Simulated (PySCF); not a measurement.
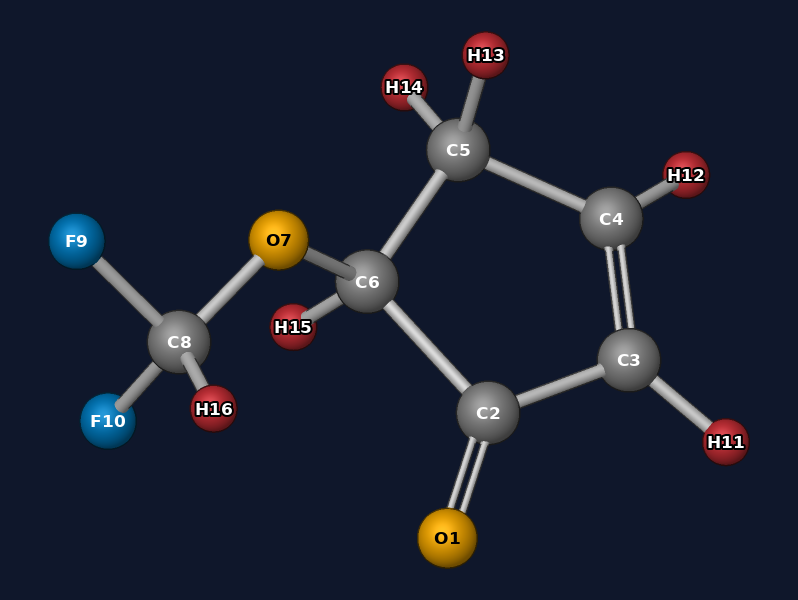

The questions are on isotropic NMR shieldings of the H atoms. Geometry: a frame of a GFN2-xTB molecular-dynamics simulation, not a minimum. Properties computed with GIAO PBE0/pcSseg-1 NMR shielding, non-relativistic, gas phase (PySCF 2.14.0).

List the isotropic NMR shieldings of the H atoms.

```
atom  σ (ppm)
 H11    24.86
 H12    23.06
 H13    27.66
 H14    27.44
 H15    27.44
 H16    24.12
```

Timing: the PBE0/pcSseg-1 NMR shielding run behind this (16 atoms in its input) took 84 s of wall time on one thread (processor not recorded).
